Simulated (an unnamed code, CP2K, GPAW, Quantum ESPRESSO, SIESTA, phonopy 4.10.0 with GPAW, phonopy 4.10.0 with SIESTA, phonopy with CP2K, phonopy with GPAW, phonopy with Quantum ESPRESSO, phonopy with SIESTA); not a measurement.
# LaInSe3 (Pm-3m): frozen phonons in the unit cell, part 2 of 3

Wanted: relaxed cell and Γ modes of LaInSe3 (Pm-3m), from more than one program.

Quantum ESPRESSO 7.5; DFT PBEsol, plane waves, GBRV ultrasoft pseudopotentials (first level; the others are named where they enter).

So far, highest optical zone-centre mode (no LO-TO term) (cm⁻¹): step 5 (force constants by phonopy, Quantum ESPRESSO PBEsol (own …) 265.

The structure was built from a prototype and need not be the compound's stable phase.

**7. Forces on displaced atoms, GPAW LDA (own cell)**

Level of this step: DFT LDA, scalar-relativistic, plane waves, GPAW PAW setups (GPAW).

forces.py reads:

```python
import os
import numpy as np
from ase.io import read, write
from gpaw import GPAW, PW, FermiDirac
from glob import glob
from ase.parallel import parprint, world

def calculator(label):
    return GPAW(mode=PW(500), xc='LDA', kpts={'size': (8, 8, 8), 'gamma': True}, occupations=FermiDirac(0.1),
                convergence={'forces': 1e-4, 'density': 1e-7}, maxiter=200, txt=label + '.txt')

forces = []
for name in sorted(glob('POSCAR-*')):
    atoms = read(name, format='vasp')
    atoms.calc = calculator(name.replace('POSCAR', 'disp'))
    forces.append(atoms.get_forces())
    parprint(name, 'energy', round(atoms.get_potential_energy(), 6), 'eV  largest force', round(float(abs(forces[-1]).max()), 5), 'eV/A', flush=True)
if world.rank == 0:
    np.save('forces.npy', np.array(forces))
```

POSCAR reads:

```
La In Se
 1.0000000000000000
     5.0974690999999996    0.0000000000000000    0.0000000000000000
     0.0000000000000000    5.0974690999999996    0.0000000000000000
     0.0000000000000000    0.0000000000000000    5.0974690999999996
 La  In  Se 
   1   1   3
Direct
  0.0000000000000000  0.0000000000000000  0.0000000000000000
  0.5000000000000000  0.5000000000000000  0.5000000000000000
  0.5000000000000000  0.5000000000000000  0.0000000000000000
  0.5000000000000000  0.0000000000000000  0.5000000000000000
  0.0000000000000000  0.5000000000000000  0.5000000000000000
```

displace.py reads:

```python
import phonopy
from phonopy.interface.calculator import read_crystal_structure, write_supercells_with_displacements

cell, info = read_crystal_structure('POSCAR', interface_mode='vasp')
ph = phonopy.Phonopy(cell, supercell_matrix=[1, 1, 1], primitive_matrix='P')
ph.generate_displacements(distance=0.02)
write_supercells_with_displacements('vasp', ph.supercell, ph.supercells_with_displacements)
ph.save('phonopy_disp.yaml')
print(len(ph.supercells_with_displacements), 'displaced supercells of', len(ph.supercell), 'atoms')
```

Run with:

```bash
$ python displace.py
$ mpirun -n 4 gpaw python forces.py
```

What it wrote:

```text
POSCAR-001 energy -25.123306 eV  largest force 0.04648 eV/A
POSCAR-002 energy -25.121026 eV  largest force 0.23444 eV/A
POSCAR-003 energy -25.121545 eV  largest force 0.20957 eV/A
```

Numbers from this step:

```yaml
net_force_left_over_by_displaced_cell: 0, 5.00e-5, 2.00e-5 eV/Å
```

The largest force components lie between 0.046 and 0.23 eV/Å.

**8. From forces to phonons, GPAW LDA (own cell)**

phonons.py reads:

```python
import numpy as np
import phonopy

ph = phonopy.load('phonopy_disp.yaml', produce_fc=False, is_nac=False)
f = np.load('forces.npy')
ph.forces = f - f.mean(axis=1, keepdims=True)
ph.produce_force_constants()
ph.symmetrize_force_constants()
ph.run_qpoints([[0, 0, 0]])
print('THz', np.round(ph.qpoints.frequencies[0], 3))
ph.set_irreps([0, 0, 0], degeneracy_tolerance=0.05)
ph.show_irreps()
```

Run with:

```bash
$ python phonons.py
```

What it wrote:

```text
THz [-3.074 -3.074 -3.074 -2.668 -2.668 -2.668 -0.435 -0.435 -0.435 -0.
 -0.     0.     8.153  8.153  8.153]

-------------------------------
  Irreducible representations
-------------------------------
q-point: [0. 0. 0.]
Point group: m-3m
Point group at q-point: m-3m

Original rotation matrices:

     1         2         3         4         5         6
 --------  --------  --------  --------  --------  --------
  1  0  0  -1  0  0   0 -1  0   0  1  0  -1  0  0   1  0  0
  0  1  0   0 -1  0   1  0  0  -1  0  0   0 -1  0   0  1  0
  0  0  1   0  0 -1   0  0  1   0  0 -1   0  0  1   0  0 -1

     7         8         9        10        11        12
 --------  --------  --------  --------  --------  --------
  0  1  0   0 -1  0   1  0  0  -1  0  0   0 -1  0   0  1  0
 -1  0  0   1  0  0   0 -1  0   0  1  0  -1  0  0   1  0  0
  0  0  1   0  0 -1   0  0 -1   0  0  1   0  0 -1   0  0  1

    13        14        15        16        17        18
 --------  --------  --------  --------  --------  --------
 -1  0  0   1  0  0   0  1  0   0 -1  0   0  0  1   0  0 -1
  0  1  0   0 -1  0   1  0  0  -1  0  0   1  0  0  -1  0  0
  0  0 -1   0  0  1   0  0 -1   0  0  1   0  1  0   0 -1  0

    19        20        21        22        23        24
 --------  --------  --------  --------  --------  --------
  0  0  1   0  0 -1   0  0  1   0  0 -1   0  0  1   0  0 -1
  0 -1  0   0  1  0  -1  0  0   1  0  0   0  1  0   0 -1  0
  1  0  0  -1  0  0   0 -1  0   0  1  0  -1  0  0   1  0  0

    25        26        27        28        29        30
 --------  --------  --------  --------  --------  --------
  0  0 -1   0  0  1   0  0 -1   0  0  1   0  0 -1   0  0  1
  1  0  0  -1  0  0   0 -1  0   0  1  0  -1  0  0   1  0  0
  0 -1  0   0  1  0  -1  0  0   1  0  0   0  1  0   0 -1  0

    31        32        33        34        35        36
 --------  --------  --------  --------  --------  --------
  0  0 -1   0  0  1   0  1  0   0 -1  0   1  0  0  -1  0  0
[...]
37        38        39        40        41        42
 --------  --------  --------  --------  --------  --------
[...]
43        44        45        46        47        48
 --------  --------  --------  --------  --------  --------
[...]
Transformation matrix:

 1.000  0.000  0.000
 0.000  1.000  0.000
 0.000  0.000  1.000

Rotation matrices after transformation matrix:

     E         i        C4        S4       C4^2       sgh
 --------  --------  --------  --------  --------  --------
[...]
C4        S4       C4^2       sgh       C2        sgd
 --------  --------  --------  --------  --------  --------
[...]
C4^2       sgh       C2        sgd       C3        S6
 --------  --------  --------  --------  --------  --------
[...]
C2        sgd       C3        S6        C4        S4
 --------  --------  --------  --------  --------  --------
[...]
C3        S6        C2        sgd       C3        S6
 --------  --------  --------  --------  --------  --------
[...]
C4        S4        C3        S6        C4        S4
 --------  --------  --------  --------  --------  --------
[...]
0  1  0   0 -1  0   0  0  1   0  0 -1   0  0  1   0  0 -1
  1  0  0  -1  0  0   1  0  0  -1  0  0   0 -1  0   0  1  0

    C3        S6        C2        sgd       C3        S6
 --------  --------  --------  --------  --------  --------
  0 -1  0   0  1  0  -1  0  0   1  0  0   0 -1  0   0  1  0
  0  0  1   0  0 -1   0  0  1   0  0 -1   0  0 -1   0  0  1
 -1  0  0   1  0  0   0  1  0   0 -1  0   1  0  0  -1  0  0

    C2        sgd       C3        S6        C4        S4
 --------  --------  --------  --------  --------  --------
 -1  0  0   1  0  0   0  1  0   0 -1  0   1  0  0  -1  0  0
  0  0 -1   0  0  1   0  0 -1   0  0  1   0  0 -1   0  0  1
  0 -1  0   0  1  0  -1  0  0   1  0  0   0  1  0   0 -1  0

Character table:

  1 (  -3.074): T1u
    ( 3,   0.0) ( 3, 180.0) ( 1,   0.0) ( 1, 180.0) ( 1, 180.0) ( 1,   0.0)
    ( 1,   0.0) ( 1, 180.0) ( 1, 180.0) ( 1,   0.0) ( 1, 180.0) ( 1,   0.0)
    ( 1, 180.0) ( 1,   0.0) ( 1, 180.0) ( 1,   0.0) ( 0,   0.0) ( 0,   0.0)
    ( 1, 180.0) ( 1,   0.0) ( 0,   0.0) ( 0,   0.0) ( 1,   0.0) ( 1, 180.0)
    ( 0,   0.0) ( 0,   0.0) ( 1, 180.0) ( 1,   0.0) ( 0,   0.0) ( 0,   0.0)
    ( 1,   0.0) ( 1, 180.0) ( 0,   0.0) ( 0,   0.0) ( 1,   0.0) ( 1, 180.0)
    ( 0,   0.0) ( 0,   0.0) ( 1, 180.0) ( 1,   0.0) ( 0,   0.0) ( 0,   0.0)
    ( 1, 180.0) ( 1,   0.0) ( 0,   0.0) ( 0,   0.0) ( 1,   0.0) ( 1, 180.0)

  4 (  -2.668): T2u
    ( 3,   0.0) ( 3, 180.0) ( 1, 180.0) ( 1,   0.0) ( 1, 180.0) ( 1,   0.0)
    ( 1, 180.0) ( 1,   0.0) ( 1, 180.0) ( 1,   0.0) ( 1,   0.0) ( 1, 180.0)
    ( 1, 180.0) ( 1,   0.0) ( 1,   0.0) ( 1, 180.0) ( 0,   0.0) ( 0,   0.0)
    ( 1,   0.0) ( 1, 180.0) ( 0,   0.0) ( 0,   0.0) ( 1, 180.0) ( 1,   0.0)
    ( 0,   0.0) ( 0,   0.0) ( 1,   0.0) ( 1, 180.0) ( 0,   0.0) ( 0,   0.0)
    ( 1, 180.0) ( 1,   0.0) ( 0,   0.0) ( 0,   0.0) ( 1, 180.0) ( 1,   0.0)
    ( 0,   0.0) ( 0,   0.0) ( 1,   0.0) ( 1, 180.0) ( 0,   0.0) ( 0,   0.0)
    ( 1,   0.0) ( 1, 180.0) ( 0,   0.0) ( 0,   0.0) ( 1, 180.0) ( 1,   0.0)

  7 (  -0.435): T1u
[...]
10 (  -0.000): T1u
[...]
13 (   8.153): T1u
    ( 3,   0.0) ( 3, 180.0) ( 1,   0.0) ( 1, 180.0) ( 1, 180.0) ( 1,   0.0)
    ( 1,   0.0) ( 1, 180.0) ( 1, 180.0) ( 1,   0.0) ( 1, 180.0) ( 1,   0.0)
    ( 1, 180.0) ( 1,   0.0) ( 1, 180.0) ( 1,   0.0) ( 0,   0.0) ( 0,   0.0)
    ( 1, 180.0) ( 1,   0.0) ( 0,   0.0) ( 0,   0.0) ( 1,   0.0) ( 1, 180.0)
    ( 0,   0.0) ( 0,   0.0) ( 1, 180.0) ( 1,   0.0) ( 0,   0.0) ( 0,   0.0)
    ( 1,   0.0) ( 1, 180.0) ( 0,   0.0) ( 0,   0.0) ( 1,   0.0) ( 1, 180.0)
    ( 0,   0.0) ( 0,   0.0) ( 1, 180.0) ( 1,   0.0) ( 0,   0.0) ( 0,   0.0)
    ( 1, 180.0) ( 1,   0.0) ( 0,   0.0) ( 0,   0.0) ( 1,   0.0) ( 1, 180.0)
```

Numbers from this step:

```
highest optical zone-centre mode (no LO-TO term) : 272.0 cm⁻¹
lowest optical zone-centre mode                  : -102.5 cm⁻¹
```

No LO-TO term; unit eigenvectors of the mass-weighted matrix. The modes at Γ (shares of kinetic energy by element, %) (negative means imaginary):

| mode | frequency (cm⁻¹) | symmetry | La % | In % | Se % |
| --- | --- | --- | --- | --- | --- |
| 1 | -102.5 | T1u | 43 | 2 | 55 |
| 2 | -102.5 | T1u | 43 | 2 | 55 |
| 3 | -102.5 | T1u | 43 | 2 | 55 |
| 4 | -89.0 | T2u | 0 | 0 | 100 |
| 5 | -89.0 | T2u | 0 | 0 | 100 |
| 6 | -89.0 | T2u | 0 | 0 | 100 |
| 7 | -14.5 | T1u | 29 | 45 | 26 |
| 8 | -14.5 | T1u | 29 | 45 | 26 |
| 9 | -14.5 | T1u | 29 | 45 | 26 |
| 10 | 0.0 | T1u | 28 | 23 | 48 |
| 11 | 0.0 | T1u | 28 | 23 | 48 |
| 12 | 0.0 | T1u | 28 | 23 | 48 |
| 13 | 272.0 | T1u | 0 | 30 | 70 |
| 14 | 272.0 | T1u | 0 | 30 | 70 |
| 15 | 272.0 | T1u | 0 | 30 | 70 |

The highest optical mode goes from 265 cm⁻¹ in the first level to 272 cm⁻¹, in a cell 2.7 % smaller, which alone would push it that way.

**9. The two compared: Quantum ESPRESSO PBEsol GBRV ultrasoft 40 (own cell) and GPAW LDA 500 (own cell)**

Both runs label their modes, so like is set beside like.

Numbers from this step:

```yaml
root_mean_square_difference: 3.99 cm⁻¹
largest_difference: 7.38 cm⁻¹
```

Optical modes, paired by symmetry label. Frequencies side by side, by row:

| q (reciprocal lattice) | mode | Quantum ESPRESSO PBEsol GBRV ultrasoft 40 (own cell) (cm⁻¹) | GPAW LDA 500 (own cell) (cm⁻¹) |
| --- | --- | --- | --- |
| 0 0 0 | 1 | -103.5 | -102.5 |
| 0 0 0 | 2 | -103.5 | -102.5 |
| 0 0 0 | 3 | -103.5 | -102.5 |
| 0 0 0 | 4 | -88.58 | -88.98 |
| 0 0 0 | 5 | -88.58 | -88.98 |
| 0 0 0 | 6 | -88.58 | -88.98 |
| 0 0 0 | 7 | -11.67 | -14.5 |
| 0 0 0 | 8 | -11.67 | -14.5 |
| 0 0 0 | 9 | -11.67 | -14.5 |
| 0 0 0 | 13 | 264.6 | 272 |
| 0 0 0 | 14 | 264.6 | 272 |
| 0 0 0 | 15 | 264.6 | 272 |

The largest difference on the solved modes is 7.4 cm⁻¹, 2.8 % of the first level's highest frequency, on a mode that goes from 265 to 272 cm⁻¹.

**10. Forces on displaced atoms, SIESTA PBEsol SZP**

Strictly confined atomic orbitals (SZP) keep the basis small; forces then carry an error of the basis and a ripple from the real-space grid.

This step: DFT PBEsol, numerical atomic orbitals (SZP), PseudoDojo norm-conserving pseudopotentials converted to PSML (SIESTA 5.4.2).

forces.py reads:

```python
import os
import numpy as np
from ase.io import read, write
from ase.units import Rydberg
from ase.calculators.siesta import Siesta
from ase.calculators.siesta.parameters import Species
from glob import glob

def calculator(label):
    return Siesta(label='siesta', directory=label, command='mpirun -n 4 siesta < PREFIX.fdf > PREFIX.out', xc='PBEsol', basis_set='SZP',
                  energy_shift=0.005 * Rydberg, mesh_cutoff=800 * Rydberg, spin='non-polarized', pseudo_path=os.path.abspath('pseudo'), symlink_pseudos=True,
                  species=[Species(symbol=e, basis_set='SZP', pseudopotential=e + '.psml') for e in ['La', 'In', 'Se']],
                  fdf_arguments={'kgrid.MonkhorstPack': ['8 0 0 0.0', '0 8 0 0.0', '0 0 8 0.0'], 'SCF.DM.Tolerance': 1e-6, 'MaxSCFIterations': 200, 'SCF.MustConverge': True,
                                 'ElectronicTemperature': '0.1 eV', 'SCF.Mixer.Weight': 0.2, 'SCF.Mixer.History': 8, 'Diag.ParallelOverK': True,
                                 'Grid.CellSampling': ['0.5 0.5 0.0', '0.5 0.0 0.5', '0.0 0.5 0.5']})

forces = []
for name in sorted(glob('POSCAR-*')):
    atoms = read(name, format='vasp')
    atoms.calc = calculator(name.replace('POSCAR', 'disp'))
    forces.append(atoms.get_forces())
    print(name, 'energy', round(atoms.get_potential_energy(), 6), 'eV  largest force', round(float(abs(forces[-1]).max()), 5), 'eV/A', flush=True)
np.save('forces.npy', np.array(forces))
```

POSCAR reads:

```
La In Se
 1.0000000000000000
     5.1444558999999987    0.0000000000000000    0.0000000000000000
     0.0000000000000000    5.1444558999999987    0.0000000000000000
     0.0000000000000000    0.0000000000000000    5.1444558999999987
 La  In  Se 
   1   1   3
Direct
  0.0000000000000000  0.0000000000000000  0.0000000000000000
  0.5000000000000000  0.5000000000000000  0.5000000000000000
  0.5000000000000000  0.5000000000000000  0.0000000000000000
  0.5000000000000000  0.0000000000000000  0.5000000000000000
  0.0000000000000000  0.5000000000000000  0.5000000000000000
```

displace.py is that of step 7.

Run with:

```bash
$ python displace.py
$ python forces.py
```

What it wrote:

```text
POSCAR-001 energy -12645.690305 eV  largest force 0.03982 eV/A
POSCAR-002 energy -12645.687611 eV  largest force 0.29466 eV/A
POSCAR-003 energy -12645.688271 eV  largest force 0.25888 eV/A
```

Numbers from this step:

```
net force left over, by displaced cell : 1.00e-5, 2.40e-4, 5.00e-5 eV/Å
```

The largest force components lie between 0.040 and 0.29 eV/Å.

**11. Force constants by phonopy, SIESTA PBEsol SZP**

phonons.py is that of step 8.

Run with:

```bash
$ python phonons.py
```

What it wrote:

```text
THz [-3.021 -3.021 -3.021 -2.564 -2.564 -2.564 -0.36  -0.36  -0.36  -0.
 -0.     0.     9.095  9.095  9.095]

-------------------------------
  Irreducible representations
-------------------------------
q-point: [0. 0. 0.]
Point group: m-3m
Point group at q-point: m-3m

Original rotation matrices:

     1         2         3         4         5         6
 --------  --------  --------  --------  --------  --------
  1  0  0  -1  0  0   0 -1  0   0  1  0  -1  0  0   1  0  0
  0  1  0   0 -1  0   1  0  0  -1  0  0   0 -1  0   0  1  0
  0  0  1   0  0 -1   0  0  1   0  0 -1   0  0  1   0  0 -1

     7         8         9        10        11        12
 --------  --------  --------  --------  --------  --------
[...]
13        14        15        16        17        18
 --------  --------  --------  --------  --------  --------
[...]
37        38        39        40        41        42
[...]
43        44        45        46        47        48
[...]
Transformation matrix:

 1.000  0.000  0.000
 0.000  1.000  0.000
[...]
C2        sgd       C3        S6        C4        S4
[...]
C3        S6        C2        sgd       C3        S6
[...]
C4        S4        C3        S6        C4        S4
[...]
C3        S6        C2        sgd       C3        S6
 --------  --------  --------  --------  --------  --------
[...]
C2        sgd       C3        S6        C4        S4
 --------  --------  --------  --------  --------  --------
[...]
0  0 -1   0  0  1   0  0 -1   0  0  1   0  0 -1   0  0  1
  0 -1  0   0  1  0  -1  0  0   1  0  0   0  1  0   0 -1  0

Character table:

  1 (  -3.021): T1u
    ( 3,   0.0) ( 3, 180.0) ( 1,   0.0) ( 1, 180.0) ( 1, 180.0) ( 1,   0.0)
    ( 1,   0.0) ( 1, 180.0) ( 1, 180.0) ( 1,   0.0) ( 1, 180.0) ( 1,   0.0)
    ( 1, 180.0) ( 1,   0.0) ( 1, 180.0) ( 1,   0.0) ( 0,   0.0) ( 0,   0.0)
[...]
4 (  -2.564): T2u
[...]
7 (  -0.360): T1u
[...]
10 (  -0.000): T1u
[...]
13 (   9.095): T1u
[...]
( 0,   0.0) ( 0,   0.0) ( 1, 180.0) ( 1,   0.0) ( 0,   0.0) ( 0,   0.0)
    ( 1, 180.0) ( 1,   0.0) ( 0,   0.0) ( 0,   0.0) ( 1,   0.0) ( 1, 180.0)
```

Worked out from the results:

* highest optical zone-centre mode (no LO-TO term): 303.4 cm⁻¹
* lowest optical zone-centre mode: -100.8 cm⁻¹

No LO-TO term; unit eigenvectors of the mass-weighted matrix. The modes at Γ (shares of kinetic energy by element, %) (negative means imaginary):

| mode | frequency (cm⁻¹) | symmetry | La % | In % | Se % |
| --- | --- | --- | --- | --- | --- |
| 1 | -100.8 | T1u | 38 | 4 | 59 |
| 2 | -100.8 | T1u | 38 | 4 | 59 |
| 3 | -100.8 | T1u | 38 | 4 | 59 |
| 4 | -85.5 | T2u | 0 | 0 | 100 |
| 5 | -85.5 | T2u | 0 | 0 | 100 |
| 6 | -85.5 | T2u | 0 | 0 | 100 |
| 7 | -12.0 | T1u | 34 | 43 | 23 |
| 8 | -12.0 | T1u | 34 | 43 | 23 |
| 9 | -12.0 | T1u | 34 | 43 | 23 |
| 10 | 0.0 | T1u | 28 | 23 | 48 |
| 11 | 0.0 | T1u | 28 | 23 | 48 |
| 12 | 0.0 | T1u | 28 | 23 | 48 |
| 13 | 303.4 | T1u | 0 | 30 | 70 |
| 14 | 303.4 | T1u | 0 | 30 | 70 |
| 15 | 303.4 | T1u | 0 | 30 | 70 |

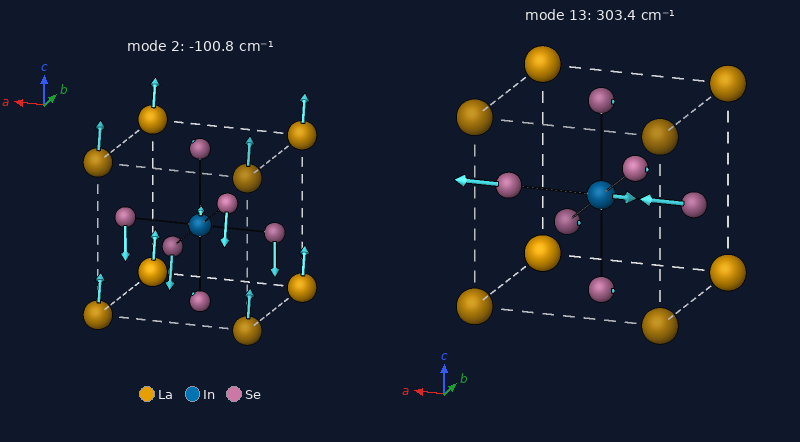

Displacement patterns of modes 2 and 13 at Γ; arrows are exaggerated. Some periodic images of atoms are drawn too.

The highest optical mode goes from 265 cm⁻¹ in the first level to 303 cm⁻¹ in the same cell.

**12. Side by side: Quantum ESPRESSO PBEsol GBRV ultrasoft 40 (own cell) and SIESTA PBEsol SZP**

Numbers from this step:

```
root-mean-square difference : 19.5 cm⁻¹
largest difference          : 38.78 cm⁻¹
```

Optical modes, paired by symmetry label. Frequencies side by side, by row:

| q (reciprocal lattice) | mode | Quantum ESPRESSO PBEsol GBRV ultrasoft 40 (own cell) (cm⁻¹) | SIESTA PBEsol SZP (cm⁻¹) |
| --- | --- | --- | --- |
| 0 0 0 | 1 | -103.5 | -100.8 |
| 0 0 0 | 2 | -103.5 | -100.8 |
| 0 0 0 | 3 | -103.5 | -100.8 |
| 0 0 0 | 4 | -88.58 | -85.52 |
| 0 0 0 | 5 | -88.58 | -85.52 |
| 0 0 0 | 6 | -88.58 | -85.52 |
| 0 0 0 | 7 | -11.67 | -12 |
| 0 0 0 | 8 | -11.67 | -12 |
| 0 0 0 | 9 | -11.67 | -12 |
| 0 0 0 | 13 | 264.6 | 303.4 |
| 0 0 0 | 14 | 264.6 | 303.4 |
| 0 0 0 | 15 | 264.6 | 303.4 |

The largest difference on the solved modes is 38.8 cm⁻¹, 15 % of the first level's highest frequency, on a mode that goes from 265 to 303 cm⁻¹.

**13. Displaced cells, CP2K GFN1-xTB**

Extended tight binding keeps a minimal basis and fitted matrix elements, to save cost against DFT; its parameters were fitted to molecules.

This step: GFN1-xTB tight binding, periodic (CP2K 2026.2).

forces.py reads:

```python
import os
import numpy as np
from ase.io import read, write
from ase.calculators.cp2k import CP2K
from glob import glob

INP = '''&FORCE_EVAL
 &DFT
  &QS
   METHOD xTB
   EPS_DEFAULT 1E-12
   &XTB
    GFN_TYPE 1
    DO_EWALD T
    CHECK_ATOMIC_CHARGES F
   &END
  &END
  &POISSON
   &EWALD
    EWALD_TYPE SPME
    ALPHA 1.0
    GMAX 75
   &END
  &END
  &KPOINTS
   SCHEME MONKHORST-PACK 8 8 8
   GAMMA_CENTERED T
  &END
  &SCF
   EPS_SCF 1E-6
   SCF_GUESS ATOMIC
   ADDED_MOS 10
   &DIAGONALIZATION
   &END
   &MIXING
    METHOD BROYDEN_MIXING
    ALPHA 0.2
    NBUFFER 10
   &END
   &SMEAR
    METHOD FERMI_DIRAC
    ELECTRONIC_TEMPERATURE 1160
   &END
  &END
 &END
&END'''

def calculator(label):
    return CP2K(command='mpirun -n 4 cp2k.psmp -s', label=label, xc=None, basis_set=None, basis_set_file=None, potential_file=None,
                pseudo_potential=None, cutoff=None, max_scf=200, poisson_solver=None, stress_tensor=False, print_level='MEDIUM', inp=INP)

forces = []
for name in sorted(glob('POSCAR-*')):
    atoms = read(name, format='vasp')
    atoms.calc = calculator(name.replace('POSCAR', 'disp'))
    forces.append(atoms.get_forces())
    print(name, 'energy', round(atoms.get_potential_energy(), 6), 'eV  largest force', round(float(abs(forces[-1]).max()), 5), 'eV/A', flush=True)
    atoms.calc.close()
np.save('forces.npy', np.array(forces))
```

POSCAR is that of step 10.

Changes to displace.py since step 10:

```diff
@@ -5,3 +5,3 @@
 ph = phonopy.Phonopy(cell, supercell_matrix=[1, 1, 1], primitive_matrix='P')
-ph.generate_displacements(distance=0.02)
+ph.generate_displacements(distance=0.03)
 write_supercells_with_displacements('vasp', ph.supercell, ph.supercells_with_displacements)
```

Run with:

```bash
$ python displace.py
$ python forces.py
```

What it wrote:

```text
POSCAR-001 energy -354.544123 eV  largest force 0.02282 eV/A
POSCAR-002 energy -354.540219 eV  largest force 0.33073 eV/A
POSCAR-003 energy -354.540554 eV  largest force 0.34546 eV/A
```

Numbers from this step:

| Quantity | Value |
| --- | --- |
| net force left over, by displaced cell | 0, 0, 0 eV/Å |

The largest force components lie between 0.023 and 0.35 eV/Å.

(Part 2 of 3 ends here.)

[Host names and launcher messages were left out of these logs when they were recorded.]

[Logs are printed without paths, hosts, clocks, repeated set-up lines and the standing remarks that a program may print on its own settings, such as how far it seeks lower states.]

[Hosts, paths, dates, database ids (printed as entryN), source tags and the programs' standing remarks are cut or masked in the printed files.]
